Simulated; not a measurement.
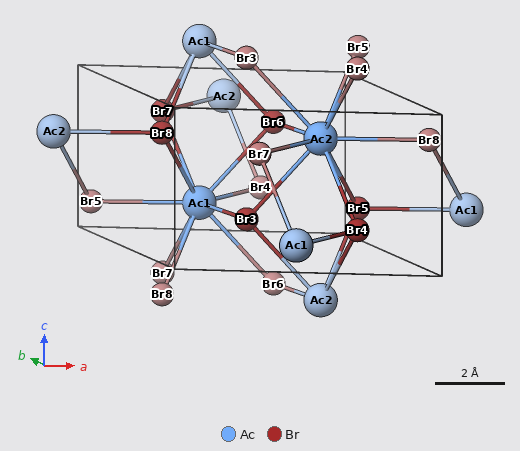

The input geometry (ball-and-stick view of the cell of the calculation, seen slightly off an axis; neighbours outside the cell are drawn fainter; atoms are numbered from 1 in the order of the input).

## AcBr₃: geometry relaxation (part 1 of 2)

AcBr₃ (P6₃/m, 8 atoms in the cell), computed with DFT BLYP + D3(BJ), scalar-relativistic, plane waves, PAW, no spin polarisation.

It belongs to a series of runs on one base structure; here: volume × 1.04. Figures and captions count atoms from 1; the log counts them from 0 in places.

Output
```
Engine: dft, aarch64-unknown-linux-gnu
Pseudopotentials: kind: paw
Pseudopotential: Ac, paw, valence charge 21, recommended cutoff 590 eV (normal), Ac.paw
Pseudopotential: Br, paw, valence charge 7, recommended cutoff 420 eV (normal), Br.paw
Functional definition: BLYP
  parameter beta = 0.0042
  parameter a = 0.04918
  parameter b = 0.132
  parameter c = 0.2533
  parameter d = 0.349
  exchange = b88_x(beta = beta)
  correlation = lyp_c(a = a, b = b, c = c, d = d)
Crystal: 8 atoms, lattice volume = 259.966 Å³
Basis set: ecut = 600 eV, 8659 PW (Γ), exchange–correlation on 144×144×90 points (8 copies of the dense FFT grid, shifted against one another)
Bands: 51, of which v1, the nominal top of the filled ones, is band 42 counted from 1 (41 counted from 0)
Symmetry: 12 space group operations
Space group: P63/m (ITA 176), of the structure as read, at distance tolerance 6.4e-5 Å
k-points: 16 of 96
Non-local potential: Ac, projectors of the file, l = 0: 3, l = 1: 3, l = 2: 3, l = 3: 3
Non-local potential: Br, projectors of the file, l = 0: 2, l = 1: 2, l = 2: 2
PAW form: soft (Blöchl's): semilocal exchange-correlation on the pseudo side does not see the compensation charge
PAW frozen core: Ac, regenerated for the run's functional, and the local potential with it (the file was generated under x = pbe(κ = 0.804, μ = 0.2195149727645171), c = pbe(β = 0.06672455060314922))
PAW frozen core: Br, regenerated for the run's functional, and the local potential with it (the file was generated under x = pbe(κ = 0.804, μ = 0.2195149727645171), c = pbe(β = 0.06672455060314922))
PAW one-centre angular grid: Ac, 590 points (default); XC on 64 Gauss nodes
PAW one-centre angular grid: Br, 110 points (default); XC on 64 Gauss nodes
Initial density: superposition of atomic densities (chi_scale 0.1, normalization cell, long waves kept (reshape's long-wave potential 0.06 eV rms))
Initial wavefunctions: pseudopotential atomic-orbital guess
Functional: x = b88, c = lyp
SCF iter   1: F=—  HF=-48935.780624 eV  |F-HF|=—  |Δ(HF+E_count)|=         —  Δρ=5.55e-2  dr2=2.68e1  ethr=3.10e-3  ⟨swp⟩=18.4  Hψ=5980  notcnv=0
preconditioner: auto → Resta (q_TF=auto, 2.260 Å⁻¹)  ε∞=4.6  [insulator: Δε(μ)=2.130 eV  Ē_g=9.381 eV  σ=0.050 eV  W_gap=1.00  n_scr=56 (ndim 8)  ℏωp=17.8 eV  f_vac=0.052  D(μ)=0.00/eV (n_scr^D=0)  ε∞_Penn≈4.6]
SCF iter   2: F=—  HF=-48929.684239 eV  |F-HF|=—  |Δ(HF+E_count)|=    6.10e0  Δρ=1.63e-2  dr2=1.88e0  ethr=3.10e-3  ⟨swp⟩=9.2  Hψ=2729  notcnv=0  defer=72
SCF iter   3: F=—  HF=-48929.109255 eV  |F-HF|=—  |Δ(HF+E_count)|=   5.75e-1  Δρ=7.25e-3  dr2=3.18e-1  ethr=2.24e-3  ⟨swp⟩=6.4  Hψ=1565  notcnv=0  defer=74
SCF iter   4: F=—  HF=-48929.010450 eV  |F-HF|=—  |Δ(HF+E_count)|=   9.88e-2  Δρ=1.54e-3  dr2=7.87e-3  ethr=3.78e-4  ⟨swp⟩=6.2  Hψ=1756  notcnv=0  defer=81
SCF iter   5: F=—  HF=-48929.012321 eV  |F-HF|=—  |Δ(HF+E_count)|=   1.87e-3  Δρ=3.31e-4  dr2=7.10e-4  ethr=9.37e-6  ⟨swp⟩=2.9  Hψ=1268  notcnv=0  defer=71
SCF iter   6: F=—  HF=-48929.012435 eV  |F-HF|=—  |Δ(HF+E_count)|=   1.14e-4  Δρ=9.86e-5  dr2=4.44e-5  ethr=8.45e-7  ⟨swp⟩=2.2  Hψ=1095  notcnv=0  defer=68
SCF iter   7: F=—  HF=-48929.012302 eV  |F-HF|=—  |Δ(HF+E_count)|=   1.34e-4  Δρ=3.84e-5  dr2=6.95e-6  ethr=5.29e-8  ⟨swp⟩=2.4  Hψ=1391  notcnv=0  defer=68
SCF iter   8: F=—  HF=-48929.012301 eV  |F-HF|=—  |Δ(HF+E_count)|=   8.52e-7  Δρ=8.75e-6  dr2=7.22e-7  ethr=8.27e-9  ⟨swp⟩=2.4  Hψ=1446  notcnv=0  defer=67
SCF iter   9: F=-48929.012301 eV  HF=-48929.012301 eV  |F-HF|=4.87e-10  |Δ(HF+E_count)|=   2.95e-8  Δρ=1.86e-6  dr2=1.30e-8  ethr=1.19e-10  ⟨swp⟩=27.3  Hψ=6890  notcnv=0
SCF 1 converged in 9 iterations: F = -48929.012301 eV  dr2 = 1.30e-8
  greatest PAW one-centre occupation: 0.994 electrons in one spin orbital (limit 2), on the Ac atom at site 1 (counted from 0), in its partial waves of l = 2
relax step   1: F+E_penalty+E_count = -48929.01230074 eV  Δ(F+E_penalty+E_count) = +0.000e0 eV  max|allowed force component| = 7.455e-2 eV/Å  Δτ_max = 0.0000 Å  P = -1.819 GPa  Ω = 259.966 Å³  fix = [volume]  reactions: volume -1.819 GPa  (9 SCF iters, dr2 threshold 1.00e-7 eV, accepted)
Basis set: ecut = 600 eV, 8695 PW (Γ), exchange–correlation on 144×144×90 points (8 copies of the dense FFT grid, shifted against one another)
Initial density: handed on by an earlier stage of this run
Initial wavefunctions: those handed on with the density
iter 1 solved again at ethr=1.97e-6 eV; its pass at ethr=3.10e-3 eV (dr2=1.65e-3 eV) is discarded
SCF iter   1: F=—  HF=-48929.017194 eV  |F-HF|=—  |Δ(HF+E_count)|=         —  Δρ=6.22e-4  dr2=1.56e-3  ethr=1.97e-6  ⟨swp⟩=4.1  Hψ=5135  notcnv=0
preconditioner: auto → Resta (q_TF=auto, 2.260 Å⁻¹)  ε∞=3.4  [insulator: Δε(μ)=4.144 eV  Ē_g=11.623 eV  σ=0.050 eV  W_gap=1.00  n_scr=56 (ndim 8)  ℏωp=17.8 eV  f_vac=0.077  D(μ)=0.00/eV (n_scr^D=0)  ε∞_Penn≈3.4]
SCF iter   2: F=—  HF=-48929.016863 eV  |F-HF|=—  |Δ(HF+E_count)|=   3.31e-4  Δρ=3.20e-4  dr2=3.88e-4  ethr=1.86e-6  ⟨swp⟩=2.0  Hψ=1013  notcnv=0
SCF iter   3: F=—  HF=-48929.016788 eV  |F-HF|=—  |Δ(HF+E_count)|=   7.46e-5  Δρ=5.95e-5  dr2=1.65e-5  ethr=4.62e-7  ⟨swp⟩=2.0  Hψ=1104  notcnv=0
SCF iter   4: F=—  HF=-48929.016638 eV  |F-HF|=—  |Δ(HF+E_count)|=   1.51e-4  Δρ=1.15e-5  dr2=6.07e-7  ethr=1.96e-8  ⟨swp⟩=2.0  Hψ=1195  notcnv=0
SCF iter   5: F=-48929.016638 eV  HF=-48929.016638 eV  |F-HF|=5.01e-9  |Δ(HF+E_count)|=   1.62e-7  Δρ=3.16e-6  dr2=3.55e-8  ethr=4.14e-10  ⟨swp⟩=12.2  Hψ=4253  notcnv=0
SCF 2 converged in 5 iterations: F = -48929.016638 eV  dr2 = 3.55e-8
relax step   2: F+E_penalty+E_count = -48929.01663773 eV  Δ(F+E_penalty+E_count) = -4.337e-3 eV  max|allowed force component| = 2.643e-2 eV/Å  Δτ_max = 0.0260 Å  P = -1.442 GPa  Ω = 259.966 Å³  fix = [volume]  reactions: volume -1.442 GPa  (5 SCF iters, dr2 threshold 3.47e-7 eV, accepted)
Basis set: ecut = 600 eV, 8671 PW (Γ), exchange–correlation on 144×144×90 points (8 copies of the dense FFT grid, shifted against one another)
iter 1 solved again at ethr=1.79e-7 eV; its pass at ethr=3.10e-3 eV (dr2=1.50e-4 eV) is discarded
SCF iter   1: F=—  HF=-48929.017534 eV  |F-HF|=—  |Δ(HF+E_count)|=         —  Δρ=1.70e-4  dr2=1.54e-4  ethr=1.79e-7  ⟨swp⟩=4.6  Hψ=5304  notcnv=0
preconditioner: auto → Resta (q_TF=auto, 2.260 Å⁻¹)  ε∞=3.4  [insulator: Δε(μ)=4.136 eV  Ē_g=11.623 eV  σ=0.050 eV  W_gap=1.00  n_scr=56 (ndim 8)  ℏωp=17.8 eV  f_vac=0.076  D(μ)=0.00/eV (n_scr^D=0)  ε∞_Penn≈3.4]
SCF iter   2: F=—  HF=-48929.017502 eV  |F-HF|=—  |Δ(HF+E_count)|=   3.18e-5  Δρ=8.51e-5  dr2=3.15e-5  ethr=1.79e-7  ⟨swp⟩=2.0  Hψ=1071  notcnv=0
SCF iter   3: F=—  HF=-48929.017343 eV  |F-HF|=—  |Δ(HF+E_count)|=   1.60e-4  Δρ=1.86e-5  dr2=1.14e-6  ethr=3.75e-8  ⟨swp⟩=2.0  Hψ=1104  notcnv=0
SCF iter   4: F=—  HF=-48929.017343 eV  |F-HF|=—  |Δ(HF+E_count)|=   3.17e-7  Δρ=3.44e-6  dr2=5.27e-8  ethr=1.35e-9  ⟨swp⟩=2.0  Hψ=1265  notcnv=0
SCF iter   5: F=-48929.017343 eV  HF=-48929.017343 eV  |F-HF|=7.93e-10  |Δ(HF+E_count)|=   1.05e-8  Δρ=9.93e-7  dr2=5.22e-9  ethr=5.20e-11  ⟨swp⟩=10.2  Hψ=3868  notcnv=0
SCF 3 converged in 5 iterations: F = -48929.017343 eV  dr2 = 5.22e-9
relax step   3: F+E_penalty+E_count = -48929.01734286 eV  Δ(F+E_penalty+E_count) = -7.051e-4 eV  max|allowed force component| = 2.900e-3 eV/Å  Δτ_max = 0.0053 Å  P = -1.512 GPa  Ω = 259.966 Å³  energy of the carried Pulay correction = -8.653e-19 eV  fix = [volume]  reactions: volume -1.512 GPa  (5 SCF iters, dr2 threshold 4.37e-8 eV, accepted)
Initial wavefunctions: pseudopotential atomic-orbital guess (no wavefunctions were taken with the density)
iter 1 solved again at ethr=2.36e-7 eV; its pass at ethr=3.10e-3 eV (dr2=1.98e-4 eV) is discarded
SCF iter   1: F=—  HF=-48929.017383 eV  |F-HF|=—  |Δ(HF+E_count)|=         —  Δρ=2.08e-5  dr2=2.78e-8  ethr=2.36e-7  ⟨swp⟩=6.0  Hψ=7839  notcnv=0
eigensolver tolerance schedule: the retry pair's looser diagonalisation over-reported the residual by 7129.88 of it (diagonalisation noise at 1.19 of the residual, at the tolerance the schedule requests for it); recorded, not acted on — ethr = c·dr2/N_el stays at c = 1.0e-1
preconditioner: auto → Resta (q_TF=auto, 2.260 Å⁻¹)  ε∞=3.4  [insulator: Δε(μ)=4.135 eV  Ē_g=11.623 eV  σ=0.050 eV  W_gap=1.00  n_scr=56 (ndim 8)  ℏωp=17.8 eV  f_vac=0.076  D(μ)=0.00/eV (n_scr^D=0)  ε∞_Penn≈3.4]
SCF iter   2: F=—  HF=-48929.017318 eV  |F-HF|=—  |Δ(HF+E_count)|=   6.51e-5  Δρ=1.05e-5  dr2=6.05e-9  ethr=3.31e-11  ⟨swp⟩=4.1  Hψ=2543  notcnv=0
SCF iter   3: F=—  HF=-48929.017340 eV  |F-HF|=—  |Δ(HF+E_count)|=   2.18e-5  Δρ=4.10e-6  dr2=1.25e-9  ethr=7.21e-12  ⟨swp⟩=2.2  Hψ=1292  notcnv=0
SCF iter   4: F=-48929.017344 eV  HF=-48929.017344 eV  |F-HF|=8.93e-9  |Δ(HF+E_count)|=   3.90e-6  Δρ=2.38e-7  dr2=1.22e-10  ethr=1.00e-12  ⟨swp⟩=13.2  Hψ=4092  notcnv=0
SCF 4 converged in 4 iterations: F = -48929.017344 eV  dr2 = 1.22e-10
relax step   4: F+E_penalty+E_count = -48929.01734356 eV  Δ(F+E_penalty+E_count) = -6.994e-7 eV  max|allowed force component| = 2.899e-3 eV/Å  Δτ_max = 0.0000 Å  P = -1.512 GPa  Ω = 259.966 Å³  fix = [volume]  reactions: volume -1.512 GPa  stress off target by 5.42e-2 GPa on what of the cell is left free  SCF on the basis re-selected at this cell (its energy is not comparable with the rows above)  (4 SCF iters)
```

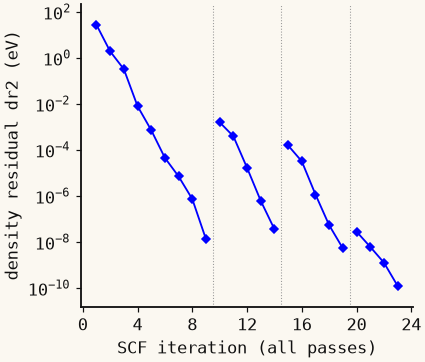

Convergence of the self-consistent field: density residual dr2 against the SCF iteration. The dotted lines part the SCF passes of the relaxation: geometry steps, rejected trials and re-solves on a re-selected basis. The passes take 9, 5, 5 and 4 iterations.

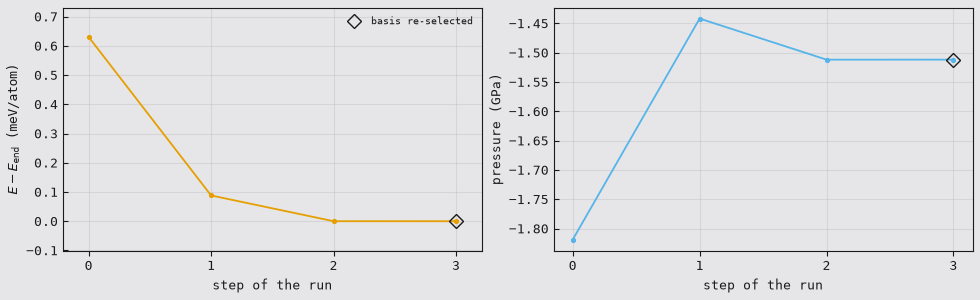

Progress of the relaxation, step by step (the first geometry is step 0 here and step 1 in the log).

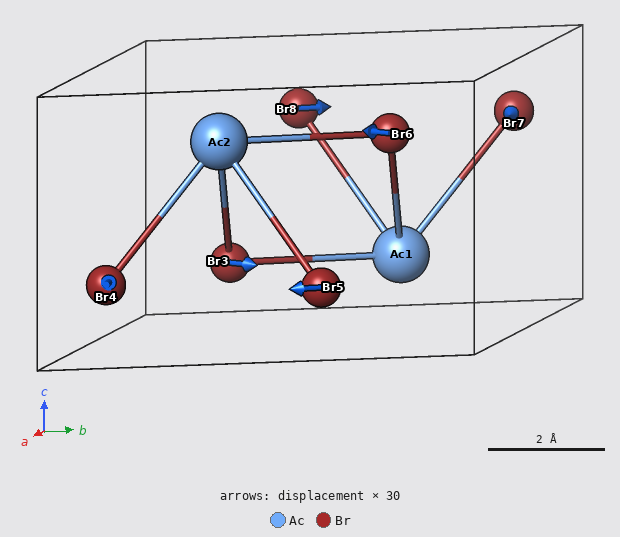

The starting structure with the displacements (without the part carried along by the change of the cell) as blue arrows, magnified 30 times (ball-and-stick view of the cell of the calculation, seen slightly off an axis). Over 2 geometry steps the energy falls by 0.6 meV per atom. Largest force component: 0.075 eV/Å at the start, 0.0029 eV/Å at the end. Pressure: −1.82 GPa at the start and −1.51 GPa at the end. The largest moves relative to the cell, 0.021 Å, are those of Br3, Br4, Br5, Br6, Br7 and Br8. Ac stays in place. The drawn cell changes at constant volume: a = b 7.910 → 7.927 Å (+0.2 %), c 4.797 → 4.777 Å (−0.4 %). Among the contacts that change: Ac1–Br6 3.233 → 3.221 Å. The space group stays P6_3/m (No. 176). A last SCF at the same geometry on a re-selected plane-wave basis shifts the energy by next to nothing (0.0 meV per atom). (Atoms are counted from 1 in the order of the input.)

```
basis re-selected at this cell: Δ(F+E_penalty+E_count) = -6.994e-7 eV, ΔP = +0.000 GPa vs the last step (what re-selecting the basis moved, of the pressure what is left beyond the Pulay correction that the steps carried, after the strain that the cell walked since its last selection, with what the two solves' SCF thresholds leave and, on support functions, any second-order correction that the steps lacked; it is no measure of the basis error at this ecutwfc). This SCF's stress stands 5.42e-2 GPa from its target on what of the cell is left free (relax.cell.stress_tol is 1.00e-1 GPa) and its largest allowed force component is 2.90e-3 eV/Å (relax.f_tol is 1.00e-2 eV/Å): within both
SCF converged after 4 iterations
Free energy (F): -48929.017344 eV
Harris-Foulkes:  -48929.017344 eV  (|F-HF|=8.93e-9)
Internal energy: -48929.017344 eV  (E = F + TS)
E sigma→0 (E₀):  -48929.017344 eV
Fermi energy:    7.772510 eV
```

Cost: the run behind this (8 atoms in its input) took 13 s on 8 threads of Arm Neoverse V2, with a peak memory of 1.8 GiB. Launch command: `dft run input.yaml --threads 8 --pin off --max-ram 12288MiB --backend cpu --events-out ev --progress --plain --runs-dir out`. The host was shared, and the program was a development build.
